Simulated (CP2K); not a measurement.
# CH4Si (SMILES C[SiH]): PM3

Aim: the vertical ionisation energy of CH4Si at PM3, from 2 runs. 

Program for the calculation: CP2K 2026.2.

5 further runs of the same task are left out: 1 that didn't finish, 4 set aside as unsound or not needed.

## 1. The structure to begin with

CH4Si: 6 atoms, total charge 0, spin state singlet. SMILES: `C[SiH]`. The shape is that of a PBE0-D4/def2-TZVP optimisation.

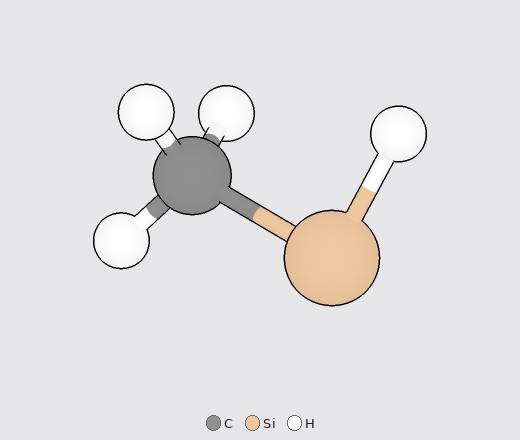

The structure, seen from a chosen angle (carbon grey, silicon light orange, hydrogen white).

## 2. Energy and forces at PM3

File calc.inp:

```
&global
 project_name calc
 run_type ENERGY_FORCE
 print_level MEDIUM
&end global

&force_eval
 method QS
 &dft
  &qs
   method PM3
   eps_default 1.0E-10
   &se
    &coulomb
     cutoff [angstrom] 50
     rc_range [angstrom] 0
    &end coulomb
    &exchange
     cutoff [angstrom] 50
     rc_range [angstrom] 0
    &end exchange
   &end se
  &end qs
  &poisson
   periodic NONE
   poisson_solver ANALYTIC
  &end poisson
  &scf
   scf_guess ATOMIC
   eps_scf 1.0E-07
   max_scf 150
   &diagonalization
    algorithm STANDARD
   &end diagonalization
   &mixing
    method DIRECT_P_MIXING
    alpha 0.4
   &end mixing
  &end scf
  &print
   &moments
    periodic F
    reference COM
    max_moment 1
   &end moments
   &mo ON
    energies T
    occupation_numbers T
    ndigits 6
    &each
     qs_scf 0
    &end each
    add_last NUMERIC
   &end mo
   &hirshfeld OFF
   &end hirshfeld
  &end print
 &end dft
 &subsys
  &cell
   abc 12.1 12.9 12.5
   periodic NONE
  &end cell
  &coord
   C     -0.093500    -0.366000    -0.370300
   Si     0.917300     0.209800     1.122300
   H     -1.156900    -0.410100    -0.102200
   H      0.215000    -1.335600    -0.763000
   H     -0.024000     0.382000    -1.170800
   H      0.142200     1.520000     1.284000
  &end coord
  &topology
   &center_coordinates
   &end center_coordinates
  &end topology
 &end subsys
 &print
  &forces ON
  &end forces
 &end print
&end force_eval
```

Started as:

```sh
OMP_NUM_THREADS=1 cp2k.psmp -i calc.inp -o calc.out
```

Log:

```text
CP2K| version string:                                       CP2K version 2026.2
[...]
 GLOBAL| Method name                                                        CP2K
[...]
 GLOBAL| Run type                                                   ENERGY_FORCE
[...]
                             - Atoms:                                          6
[...]
                             - Spherical basis functions:                     12
[...]
 Number of electrons:                                                         12
[...]
     1 P_Mix/Diag. 0.40E+00    0.0     0.81823380        -6.3673934498 -6.37E+00
[...]
    16 DIIS/Diag.  0.24E-07    0.0     0.00000004        -9.1980590941 -2.84E-14
  *** SCF run converged in    16 steps ***
  Core-core repulsion energy [eV]:                            341.58681584226531
  Core Hamiltonian energy [eV]:                              -359.26809817737836
  Two-electron integral energy [eV]:                         -465.22126881952533
  Electronic energy [eV]:                                    -591.87873258714103
  Total energy [eV]:                                         -250.29191674487569
  Atomic reference energy [eV]:                               252.45956659273736
  Heat of formation [kcal/mol]:                                49.98719695989847
[...]
 SE_DIPOLE| Moment [Debye]          1.30542720      -0.18982409       1.23511625
 SE_DIPOLE| Derivative [a.u.]       0.00000000       0.00000000       0.00000000
 ENERGY| Total FORCE_EVAL ( QS ) energy [hartree]             -9.198059094101186
 FORCES| Atomic forces [hartree/bohr]
 FORCES|   Atom     x               y               z               |f|
 FORCES|      1  7.82899620E-03  6.36785097E-03  1.28101435E-02   1.63077431E-02
 FORCES|      2 -1.15831129E-02 -6.61382438E-04 -1.26430205E-02   1.71596008E-02
 FORCES|      3 -4.13771344E-04 -2.74029872E-03 -1.93782692E-04   2.77812806E-03
 FORCES|      4 -7.46044063E-04  1.79009678E-04 -5.79578174E-04   9.61528506E-04
 FORCES|      5  1.35106985E-03 -1.46083255E-03 -1.89527544E-03   2.74799753E-03
 FORCES|      6  3.56286227E-03 -1.68434693E-03  2.50151331E-03   4.66782401E-03
 FORCES| Sum    -1.24900090E-16  2.08166817E-17 -1.87350135E-16
 FORCES| Total atomic force                                       2.26127044E-16
[...]
```

Run time: 1.4 s. Hardware: 1 thread of Intel Xeon Platinum 8259CL at 2.50GHz (Skylake/Cascade Lake), shared host; peak memory 0.19 GiB.

## 3. The doublet cation at the same level

File mol.inp:

```
&GLOBAL
   PROJECT_NAME mol
   RUN_TYPE ENERGY_FORCE
   PRINT_LEVEL MEDIUM
&END GLOBAL

&FORCE_EVAL
   METHOD QUICKSTEP
   &DFT
      CHARGE 1
      MULTIPLICITY 2
      SPIN_POLARIZED T
      ! Quickstep
      &QS
         METHOD PM3
         EPS_DEFAULT 1.0E-10
         &SE
            &COULOMB
               CUTOFF [angstrom] 50
               RC_RANGE [angstrom] 0
            &END COULOMB
            &EXCHANGE
               CUTOFF [angstrom] 50
               RC_RANGE [angstrom] 0
            &END EXCHANGE
         &END SE
      &END QS
      ! isolated system
      &POISSON
         PERIODIC NONE
         POISSON_SOLVER ANALYTIC
      &END POISSON
      ! SCF settings
      &SCF
         SCF_GUESS ATOMIC
         EPS_SCF 1.0E-07
         MAX_SCF 150
         ADDED_MOS 2
         &DIAGONALIZATION
            ALGORITHM STANDARD
         &END DIAGONALIZATION
         &MIXING
            METHOD DIRECT_P_MIXING
            ALPHA 0.4
         &END MIXING
      &END SCF
      &PRINT
         &MOMENTS
            PERIODIC F
            REFERENCE COM
            MAX_MOMENT 1
         &END MOMENTS
         &MO ON
            ENERGIES T
            OCCUPATION_NUMBERS T
            NDIGITS 6
            &EACH
               QS_SCF 0
            &END EACH
            ADD_LAST NUMERIC
         &END MO
         &HIRSHFELD OFF
         &END HIRSHFELD
      &END PRINT
   &END DFT
   &SUBSYS
      ! box in angstrom
      &CELL
         ABC [angstrom] 12.1 12.9 12.5
         PERIODIC NONE
      &END CELL
      &COORD
         C     -0.093500    -0.366000    -0.370300
         Si     0.917300     0.209800     1.122300
         H     -1.156900    -0.410100    -0.102200
         H      0.215000    -1.335600    -0.763000
         H     -0.024000     0.382000    -1.170800
         H      0.142200     1.520000     1.284000
      &END COORD
      &TOPOLOGY
         &CENTER_COORDINATES
         &END CENTER_COORDINATES
      &END TOPOLOGY
   &END SUBSYS
   ! extra output
   &PRINT
      &FORCES ON
      &END FORCES
   &END PRINT
&END FORCE_EVAL
```

Started as:

```sh
OMP_NUM_THREADS=1 cp2k.psmp mol.inp > mol.out
```

Log:

```text
CP2K| version string:                                       CP2K version 2026.2
[...]
 GLOBAL| Method name                                                        CP2K
[...]
 GLOBAL| Run type                                                   ENERGY_FORCE
[...]
                             - Atoms:                                          6
[...]
                             - Spherical basis functions:                     12
[...]
 Number of electrons:                                                          6
[...]
     1 P_Mix/Diag. 0.40E+00    0.0     0.49946764        -6.0178162331 -6.02E+00
[...]
    27 DIIS/Diag.  0.21E-07    0.0     0.00000007        -8.9076843909 -1.24E-14
  *** SCF run converged in    27 steps ***
  Core-core repulsion energy [eV]:                            341.58681584226531
  Core Hamiltonian energy [eV]:                              -336.76474730679524
  Two-electron integral energy [eV]:                         -494.42497554036208
  Electronic energy [eV]:                                    -583.97723507697629
  Total energy [eV]:                                         -242.39041923471098
  Atomic reference energy [eV]:                               252.45956659273736
  Heat of formation [kcal/mol]:                               232.20007267337525
[...]
 SE_DIPOLE| Moment [Debye]         -1.41058174      -0.18598587      -1.61764784
 SE_DIPOLE| Derivative [a.u.]       0.00000000       0.00000000       0.00000000
 ENERGY| Total FORCE_EVAL ( QS ) energy [hartree]             -8.907684390932220
 FORCES| Atomic forces [hartree/bohr]
 FORCES|   Atom     x               y               z               |f|
 FORCES|      1  2.54692454E-02 -5.42962950E-03  2.25078535E-02   3.44204417E-02
 FORCES|      2 -4.03042011E-02  1.08820306E-02 -3.42004718E-02   5.39677634E-02
 FORCES|      3 -1.65291797E-03 -1.74912789E-03  3.22417722E-03   4.02329529E-03
 FORCES|      4 -2.56997904E-03 -1.18334021E-03 -3.51847442E-03   4.51494724E-03
 FORCES|      5  3.23646153E-03  1.70271394E-03 -1.49888896E-03   3.95228872E-03
 FORCES|      6  1.58213912E-02 -4.22264690E-03  1.34858045E-02   2.12135356E-02
 FORCES| Sum     2.77555756E-17 -1.94289029E-16 -6.24500451E-17
 FORCES| Total atomic force                                       2.05957780E-16
[...]
```

Run time: 1.9 s. Hardware: 1 thread of Intel Xeon Platinum 8259CL at 2.50GHz (Skylake/Cascade Lake), shared host; peak memory 0.19 GiB.

## 4. What came out

At PM3:

| quantity | value |
| --- | --- |
| singlet CH4Si: total energy | -9.19806 Eh |
| singlet CH4Si: dipole moment | 1.81 D |
| singlet CH4Si: HOMO energy | -7.98 eV |
| singlet CH4Si: heat of formation at this unrelaxed shape | 50.0 kcal/mol |
| singlet CH4Si: largest force on an atom | 0.882 eV/Å |
| doublet cation: total energy | -8.90768 Eh |
| doublet cation: HOMO energy (highest over α and β) | -14.18 eV |
| doublet cation: LUMO energy (lowest over α and β) | -7.83 eV |
| doublet cation: heat of formation at this unrelaxed shape | 232.2 kcal/mol |
| doublet cation: largest force on an atom | 2.775 eV/Å |
| vertical ionisation energy (to the doublet cation) | 7.901 eV |

**Reading.** The vertical ionisation energy comes to 7.90 eV (762 kJ/mol). The largest force (singlet CH4Si) is 0.88 eV/Å: the shape isn't a stationary point for this species at this level.
